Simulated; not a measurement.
# Ab initio melt-quench of B22.5Ba6.7O60.7Si10.1 (178 atoms), part 6 of 7

Aim: cool B22.5Ba6.7O60.7Si10.1 (178 atoms) from the melt with forces from DFT, and see what structure freezes in.

Kohn-Sham DFT, PBE, PAW (set soft_2), plane waves.

The cell: 40 B, 12 Ba, 108 O and 18 Si. Sampling is at Γ alone, for a cell whose shortest periodic width is 13 Å. No spin–orbit coupling is included.

So far, density (g/cm³): step 5 (structure statistics late in the run) 3.35; step 8 (distances and neighbours late in the run) 3.35; step 10 (local order after relaxation) 3.03.

### Step 11. Single point of the relaxed cell

The electronic structure is read at the final geometry, in a run of its own.

input.yaml reads:

```yaml
crystal:
  lattice:
    - [12.87134, -0.02447, 0.01796]
    - [-0.02447, 13.63739, -0.00191]
    - [0.01796, -0.00191, 13.44625]
  atoms:
    - { symbol: B, position: [0.86418, 0.20482, 0.73492] }
    - { symbol: B, position: [0.25999, 0.78915, 0.99698] }
    - { symbol: B, position: [0.75541, 0.88209, 0.12995] }
    - { symbol: B, position: [0.20707, 0.04804, 0.04621] }
    - { symbol: B, position: [0.68676, 0.75387, 0.65808] }
    - { symbol: B, position: [0.99638, 0.06598, 0.72613] }
    - { symbol: B, position: [0.63351, 0.35539, 0.87054] }
    - { symbol: B, position: [0.38717, 0.99548, 0.78088] }
    - { symbol: B, position: [0.32261, 0.75937, 0.4791] }
    - { symbol: B, position: [0.51421, 0.38497, 0.14453] }
    - { symbol: B, position: [0.48348, 0.09066, 0.26744] }
    - { symbol: B, position: [0.82859, 0.24573, 0.49242] }
    - { symbol: B, position: [0.98521, 0.59816, 0.94466] }
    - { symbol: B, position: [0.16582, 0.08272, 0.41318] }
    - { symbol: B, position: [0.01892, 0.05517, 0.54405] }
    - { symbol: B, position: [0.1748, 0.21364, 0.28357] }
    - { symbol: B, position: [0.75352, 0.46517, 0.30167] }
    - { symbol: B, position: [0.09314, 0.33574, 0.39904] }
    - { symbol: B, position: [0.4659, 0.89162, 0.5085] }
    - { symbol: B, position: [0.99655, 0.36247, 0.73908] }
    - { symbol: B, position: [0.03872, 0.83058, 0.5371] }
    - { symbol: B, position: [0.66754, 0.13769, 0.1705] }
    - { symbol: B, position: [0.20277, 0.49855, 0.22349] }
    - { symbol: B, position: [0.99513, 0.28471, 0.25742] }
    - { symbol: B, position: [0.66626, 0.29831, 0.06121] }
    - { symbol: B, position: [0.85038, 0.86564, 0.35592] }
    - { symbol: B, position: [0.06884, 0.8986, 0.71682] }
    - { symbol: B, position: [0.45098, 0.38333, 0.41637] }
    - { symbol: B, position: [0.86041, 0.53837, 0.44431] }
    - { symbol: B, position: [0.83781, 0.35273, 0.16237] }
    - { symbol: B, position: [0.67772, 0.29174, 0.69997] }
    - { symbol: B, position: [0.35549, 0.02288, 0.14804] }
    [... 140 atom lines left out ...]
    - { symbol: Si, position: [0.18541, 0.63364, 0.86333] }
    - { symbol: Si, position: [0.68332, 0.86425, 0.48058] }
    - { symbol: Si, position: [0.20148, 0.8803, 0.17133] }
    - { symbol: Si, position: [0.82867, 0.03207, 0.46168] }
    - { symbol: Si, position: [0.02952, 0.47455, 0.09896] }
    - { symbol: Si, position: [0.74345, 0.86876, 0.82619] }
kpoints:
  mp_grid: { grid: [1, 1, 1] }
hamiltonian:
  xc: pbe
scf:
  occupations: { method: fermi_dirac, width: 0.05 }
output:
  forces: true
  stress: true
  populations: true
  dos:
    method: { smearing: { sigma: 0.1 } }
    de: 0.1
    projected: { site_lists: { B: [B], Ba: [Ba], O: [O], Si: [Si] } }
  eigenvalues: true
  write_density: true
  write_potential: true
  volumetric_format: npy
```

On the command line:

```console
$ dft run input.yaml --threads 32 --pin off --max-ram 92160MiB --backend cuda --events-out ev --progress --plain --runs-dir out --max-vram 78GiB
```

Numbers of over 12 decimals in the logs are rounded to 6 here.

The program printed:

```text
[...]
GPU FFT provider: cuFFT
GPU libraries: cuBLAS 13.8.1, cuFFT 12.4.0, cuSOLVER 12.3.2
[...]
Crystal: 178 atoms, lattice volume = 2360.228 Å³
Basis set: ecut = 420 eV, 46139 PW (Γ), exchange–correlation on 180×192×180 points (8 copies of the dense FFT grid, shifted against one another)
Bands: 658, of which v1, the nominal top of the filled ones, is band 480 counted from 1 (479 counted from 0)
Symmetry: 1 space group operations
[...]
k-points: 1
[...]
GPU buffer pool allocated for 777600 grid points (all kernels)
[...]
SCF iter   1: F=—  HF=-150547.474710 eV  |F-HF|=—  |Δ(HF+E_count)|=         —  Δρ=2.86e-3  dr2=1.87e-1  ethr=1.77e-3  ⟨swp⟩=7.0  Hψ=3228  notcnv=0  defer=129
[...]
SCF iter  10: F=-150547.507164 eV  HF=-150547.507164 eV  |F-HF|=6.62e-8  |Δ(HF+E_count)|=   1.14e-8  Δρ=1.97e-6  dr2=8.21e-8  ethr=1.04e-11  ⟨swp⟩=26.0  Hψ=7206  notcnv=0
SCF 1 converged in 10 iterations: F = -150547.507164 eV  dr2 = 8.21e-8
[...]
WARN: The input density's exchange-correlation potential varies sharply where the density is thin. Do not read a vacuum level from v_tot or v_xc, or from such a field of the output density. On a cell that repeats whose density bears no net charge and no dipole along the vacuum's axis use v_es (v_loc + v_h of the components); [...]
SCF converged after 10 iterations
Free energy (F): -150547.507164 eV
[...]
Internal energy: -150547.507164 eV  (E = F + TS)
E sigma→0 (E₀):  -150547.507164 eV
Fermi energy:    6.236971 eV
[...]
--- Forces (eV/Å), atoms counted from 1 ---
[... 178 lines of forces left out ...]
  max |Σ_I F_I| component: 8.83e-5 eV/Å
--- Stress (GPa, compression-positive) ---
       -0.026004      -0.013051       0.009645
       -0.013042       0.033460      -0.011545
        0.009637      -0.011546       0.023178
  P = ⅓ Tr σ = 0.0102 GPa (0.102 kbar)
--- Band table (eV) ---
[... left out ...]
--- Löwdin populations: 178 sites ---
  site symbol       q [e]
[... 178 lines, one an atom, left out ...]
  spilling = 0.011379 (of n_electrons = 960.000000)
```

It took 3.1 s on 1 × NVIDIA GB200 with 32 threads of Arm Neoverse V2, shared host; peak memory 1.3 GiB.

That memory is the host's; the program planned up to 6.7 GiB on the GPU.

The program notes that the exchange-correlation potential is rough where the density is thin.

The run gave:

```yaml
free_energy: -150547.5072 eV
free_energy_per_atom: -845.7725 eV/atom
scf_cycles: 10
pressure: 0.01021 GPa
r_m_s_force_component: 0.0076 eV/Å
longest_force: 0.03467 eV/Å
fermi_energy: 6.237 eV
spacing_of_highest_filled_and_lowest_empty_level: 3.811 eV
spilling_of_the_projection: 0.01138
```

Löwdin charges by element and coordination (they lack the spilled electrons, 0.061 e an atom on average):

```tsv
element	coordination	atoms	mean charge (e)	spread	least	most
B	all	40	0.602	0.044	0.519	0.670
B	2	1	0.556	0	0.556	0.556
B	3	30	0.609	0.0475	0.519	0.670
B	4	9	0.585	0.0193	0.549	0.612
Ba	all	12	1.86	0.014	1.84	1.89
Ba	6	4	1.86	0.0081	1.85	1.87
Ba	7	6	1.86	0.0129	1.84	1.88
Ba	8	1	1.89	0	1.89	1.89
Ba	9	1	1.84	0	1.84	1.84
O	all	108	-0.614	0.149	-1.03	-0.311
O	2	48	-0.572	0.140	-1.01	-0.362
O	3	52	-0.631	0.134	-1.01	-0.311
O	4	7	-0.785	0.182	-1.03	-0.517
O	5	1	-0.583	0	-0.583	-0.583
Si	all	18	1.71	0.0507	1.57	1.78
Si	4	16	1.72	0.0534	1.57	1.78
Si	5	2	1.70	0.0052	1.69	1.70
```

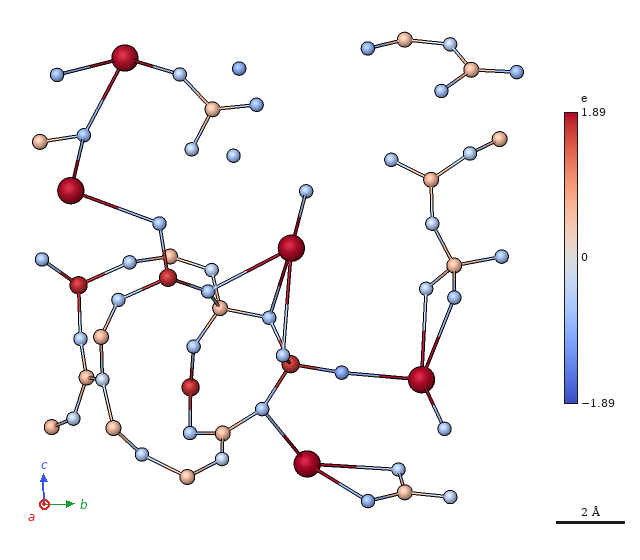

Atoms coloured by Löwdin charge. Drawn is a slice 4 Å thick, seen along the normal of the bc plane. Bonds to atoms that aren't drawn are left out.

Density of states as counts of states in windows of 1 eV (from the Fermi level), total and some projections:

```tsv
from (eV)	to (eV)	total	O p	B p
-10	-9	47.9	33.6	7.3
-9	-8	52.6	37.6	8.5
-8	-7	52.1	37.9	7.9
-7	-6	73.1	57.3	6.8
-6	-5	102.7	89.5	4.9
-5	-4	118.1	109.3	2.5
-4	-3	101.3	95.8	1.2
-3	-2	22.9	21.7	0.3
-2	-1	1.8	1.7	0.0
-1	1	0.0	0.0	0.0
1	2	1.8	0.0	0.0
2	3	19.9	1.6	4.0
3	4	71.0	7.1	19.0
4	5	74.8	7.1	15.8
```

Between -26 and -10 eV lie 364 more states.

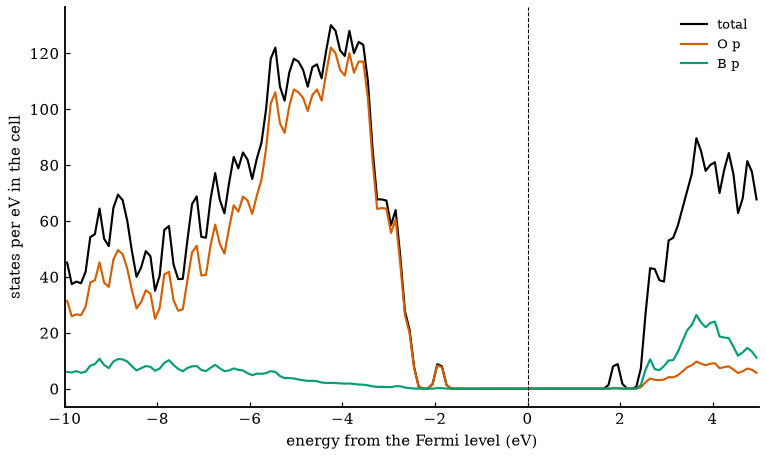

Total and projected density of states, with the broadening of the input.

Not all projections were asked for or kept, so they needn't add up to the total.

The levels nearest the highest filled one (over half full), pooled over k-points and spins:

```tsv
level less the highest filled one (eV)	occupation
-0.882	2
-0.844	2
-0.794	2
-0.689	2
-0.628	2
0	2
3.81	0
4.44	0
4.53	0
4.54	0
4.57	0
4.63	0
```

Mean Löwdin charges: B +0.60, Ba +1.86, O -0.61, Si +1.71 e (they miss 1.1 % of the electrons, so they add up to more than the cell's charge).

A closer look about O64, picked at random: 14 atoms, nearest first, numbered in the order of the input, with positions taken from that point.

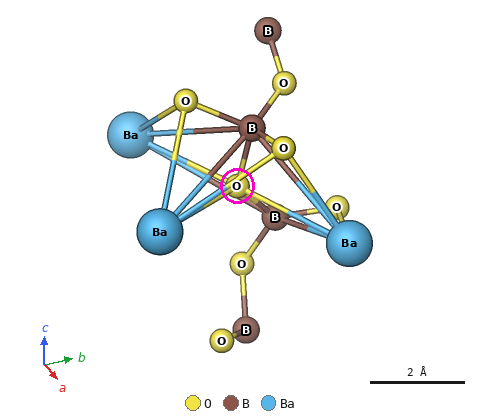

The atoms of the table, within 3.4 Å (arrows a, b, c point along x, y, z); some may hide others; the central atom is ringed.

```tsv
atom	x	y	z	distance (Å)	bonds	Löwdin charge (e)
O64	0.00	0.00	0.00	0.00	5	-0.58
B7	-0.19	0.98	-1.06	1.45	3	0.52
B25	0.24	0.20	1.51	1.54	4	0.55
O97	-0.55	0.39	-2.27	2.37	2	-0.48
O96	-0.56	1.29	1.97	2.42	2	-0.39
O135	-0.34	-1.10	2.14	2.43	4	-0.52
O58	1.67	0.32	1.74	2.43	4	-0.57
O111	0.16	2.27	-0.90	2.45	3	-0.79
Ba42	-2.39	-1.46	0.29	2.82	7	1.84
Ba50	1.53	-2.46	0.19	2.91	7	1.85
Ba45	2.56	1.51	-0.37	3.00	8	1.89
O68	1.39	-0.90	-2.88	3.32	3	-0.52
B31	0.38	0.11	-3.35	3.37	4	0.57
B10	-1.72	1.39	2.63	3.43	3	0.61
```

The column of bonds counts only the pairs O-B within 1.83 Å, O-Si within 2.16 Å, O-Ba within 3.29 Å; other neighbours, such as metal atoms beside each other in a compound, aren't counted, and periodic images can show an atom twice.

### Step 12. Functional HSE06

HSE06 mixes in a quarter of exact exchange at short range, which counters self-interaction, at a higher cost.

This step: Kohn-Sham DFT, HSE06, PAW (set soft_2), plane waves.

input.yaml, the sections that differ from step 11:

```yaml
hamiltonian:
  xc: hse06
output:
  forces: true
  stress: true
  populations: true
  dos:
    method: { smearing: { sigma: 0.08 } }
    de: 0.1
    projected: { site_lists: { B: [B], Ba: [Ba], O: [O], Si: [Si] } }
  eigenvalues: true
# crystal, kpoints, scf: as in step 11
```

The program printed:

```text
[...]
Warning: output.stress: scf.exx.energy_threshold = 1e-6 eV is looser than the 1.6e-7 eV advised for a stress under a hybrid functional (1e-8 eV for each atom of the cell: 178, of which 16 are counted). Every SCF of the exchange loop can meet its threshold on dr2 while the loop round them stops early: [...]
[...]
Crystal: 178 atoms, lattice volume = 2360.228 Å³
Basis set: ecut = 420 eV, 46139 PW (Γ), exchange–correlation on 180×192×180 points (8 copies of the dense FFT grid, shifted against one another)
Bands: 658, of which v1, the nominal top of the filled ones, is band 480 counted from 1 (479 counted from 0)
Symmetry: 1 space group operations
[...]
k-points: 1
[...]
SCF iter   1: F=—  HF=-150547.420299 eV  |F-HF|=—  |Δ(HF+E_count)|=         —  Δρ=2.88e-3  dr2=1.89e-1  ethr=1.77e-3  ⟨swp⟩=15.0  Hψ=4926  notcnv=0  reapply=1
[...]
SCF iter   2: F=—  HF=-150547.542510 eV  |F-HF|=—  |Δ(HF+E_count)|=   1.22e-1  Δρ=2.07e-3  dr2=6.98e-2  ethr=1.97e-5  ⟨swp⟩=9.0  Hψ=2404  notcnv=0  defer=31
[...]
SCF iter   5: F=-150547.546701 eV  HF=-150547.546597 eV  |F-HF|=1.04e-4  |Δ(HF+E_count)|=   1.06e-3  Δρ=1.16e-4  dr2=1.83e-4  ethr=1.86e-8  ⟨swp⟩=5.0  Hψ=2638  notcnv=0  defer=8
SCF 1 stopped early in 5 iterations: F = -150547.546701 eV  dr2 = 1.83e-4
[...]
Exchange kernel: α = 0.2500, screened, ω = 0.2079 Å⁻¹, Wigner–Seitz truncation, v(0) = 1006.8039 eV·Å³, q-mesh 1×1×1, nearest image of the exchange supercell L = 12.87 Å, pair-density grid 64×72×72, without the augmentation charges, whose exchange is taken in its separable form (sized by the pseudopotential files, [...]
Frozen-core exchange: fock
SCF iter   1: F=—  HF=-150606.025198 eV  |F-HF|=—  |Δ(HF+E_count)|=         —  Δρ=7.49e-3  dr2=1.24e0  ethr=1.91e-7  ⟨swp⟩=20.0  Hψ=5539  notcnv=13  reapply=1
[...]
SCF iter   2: F=—  HF=-150605.632286 eV  |F-HF|=—  |Δ(HF+E_count)|=   3.93e-1  Δρ=4.44e-3  dr2=1.96e-1  ethr=1.91e-7  ⟨swp⟩=8.0  Hψ=3007  notcnv=0  defer=2
[...]
SCF iter   7: F=-150605.909092 eV  HF=-150605.909102 eV  |F-HF|=9.95e-6  |Δ(HF+E_count)|=   2.69e-4  Δρ=3.36e-5  dr2=2.30e-5  ethr=9.46e-8  ⟨swp⟩=6.0  Hψ=1295  notcnv=0  defer=2
SCF 2 stopped early in 7 iterations: F = -150605.909092 eV  dr2 = 2.30e-5
  Residual-converged pass: ⟨swp⟩=5.0  Hψ=2103  notcnv=0  max |occ|·‖R‖ = 5.9e-6 eV (tolerance 6.7e-6 eV)  dr2=2.01e-5  dr2_onsite=1.06e-6  max |Δocc| = 0.0e0
[...]
hybrid outer 1: dexx = +3.738e-1 eV, tail = 4.84e-4 eV
[...]
Frozen-core exchange: fock
SCF iter   1: F=—  HF=-150605.903378 eV  |F-HF|=—  |Δ(HF+E_count)|=         —  Δρ=3.00e-5  dr2=1.32e-5  ethr=2.52e-7  ⟨swp⟩=20.0  Hψ=3062  notcnv=9  reapply=1
[...]
SCF iter   2: F=—  HF=-150605.903384 eV  |F-HF|=—  |Δ(HF+E_count)|=   6.12e-6  Δρ=1.40e-5  dr2=2.35e-6  ethr=1.07e-9  ⟨swp⟩=6.0  Hψ=2006  notcnv=0  defer=2
[...]
SCF iter   6: F=-150605.903389 eV  HF=-150605.903389 eV  |F-HF|=1.48e-9  |Δ(HF+E_count)|=   8.59e-9  Δρ=3.17e-7  dr2=1.96e-9  ethr=4.35e-12 (applied; sched 3.19e-12)  ⟨swp⟩=6.0  Hψ=1404  notcnv=0  defer=36
SCF 3 converged in 6 iterations: F = -150605.903389 eV  dr2 = 1.96e-9
[...]
hybrid outer 2: dexx = +5.716e-6 eV, tail = 6.31e-8 eV, Δε = 1.25e-3 eV (about 1.62e-5 eV left of the loop's levels), ΔF = 7.28e-3 eV/Å (tail 4.63e-4)
hybrid SCF converged: 2 outer / 13 inner (+5 warm-up), last move |dexx| = 5.72e-6 eV, tail = 6.31e-8 eV
Stability not checked: this state was not tested for a lower state beside it, because the functional holds exact exchange (a hybrid, or Hartree-Fock), whose exchange loop this test does not read (fock_operator; see scf.lower_state_search)
Free energy (F): -150605.903389 eV
Frozen-core exchange: fock
[...]
Internal energy: -150605.903389 eV  (E = F + TS)
E sigma→0 (E₀):  -150605.903389 eV
Fermi energy:    5.823567 eV
[...]
Σ components = -150605.903389   (vs F -150605.903389, Δ=-2.91e-11)
--- Forces (eV/Å), atoms counted from 1 ---
[... 178 lines of forces left out ...]
  max |Σ_I F_I| component: 2.48e-4 eV/Å
--- Stress (GPa, compression-positive) ---
       -4.444849      -0.136375      -0.042271
       -0.136367      -4.133130      -0.026678
       -0.042278      -0.026678      -3.995169
  P = ⅓ Tr σ = -4.1910 GPa (-41.910 kbar)
--- Band table (eV) ---
[... left out ...]
--- Löwdin populations: 178 sites ---
  site symbol       q [e]
[... 178 lines, one an atom, left out ...]
  spilling = 0.011235 (of n_electrons = 960.000000)
```

Elapsed: 35 s, on 1 × NVIDIA GB200 with 32 threads; peak memory 11 GiB.

That memory is the host's.

The program notes that the exchange threshold is loose for the stress.

Geometry and reference: those of the single point of the relaxed cell.

Forces differ from those of the single point of the relaxed cell by 210 meV/Å r.m.s.; the pressure by -4.2 GPa and the gap by +1.6 eV.

The run gave:

- free energy: -150605.9034 eV
- free energy per atom: -846.1006 eV/atom
- SCF cycles: 18
- pressure: -4.191 GPa
- r.m.s. force component: 0.2106 eV/Å
- longest force: 0.8353 eV/Å
- Fermi energy: 5.824 eV
- gap (highest filled to lowest empty level): 5.408 eV
- spilling of the projection: 0.01124

Length of the force by element and coordination:

```tsv
element	coordination	atoms	mean length of the force (eV/Å)	spread	least	most
B	all	40	0.0778	0.0542	0.0126	0.285
B	2	1	0.0954	0	0.0954	0.0954
B	3	30	0.0852	0.0596	0.0126	0.285
B	4	9	0.051	0.0169	0.023	0.0914
Ba	all	12	0.0459	0.0146	0.0175	0.0674
Ba	6	4	0.0361	0.0087	0.0265	0.0478
Ba	7	6	0.0576	0.006	0.0516	0.0674
Ba	8	1	0.0424	0	0.0424	0.0424
Ba	9	1	0.0175	0	0.0175	0.0175
O	all	108	0.445	0.129	0.153	0.835
O	2	48	0.446	0.132	0.178	0.835
O	3	52	0.432	0.119	0.153	0.752
O	4	7	0.550	0.133	0.291	0.674
O	5	1	0.338	0	0.338	0.338
Si	all	18	0.0657	0.0345	0.01	0.145
Si	4	16	0.0646	0.0355	0.01	0.145
Si	5	2	0.075	0.0222	0.0528	0.0972
```

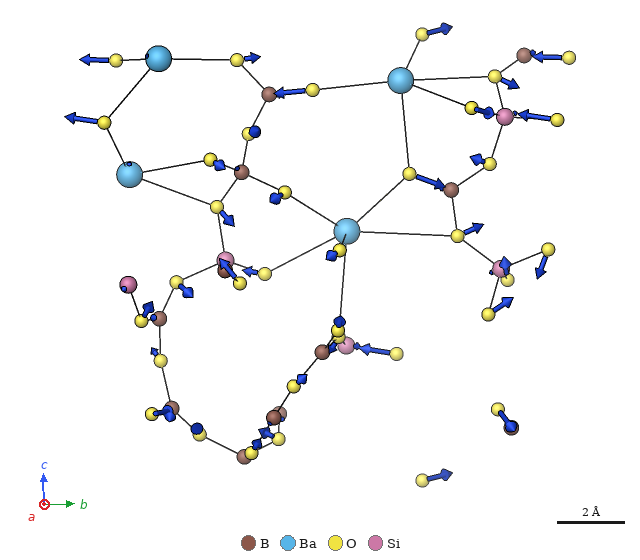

Forces as arrows; the longest in the cell is 0.835 eV/Å. Drawn is a slice 4 Å thick, seen along the normal of the bc plane. Bonds to atoms that aren't drawn are left out.

(Continued in part 7 of 7.)

[Logs are printed without paths, hosts, clocks, repeated set-up lines and the standing remarks that a program may print on its own settings, such as how far it seeks lower states.]

[Hosts, paths, dates, database ids (printed as entryN), source tags and the programs' standing remarks are cut or masked in the printed files.]
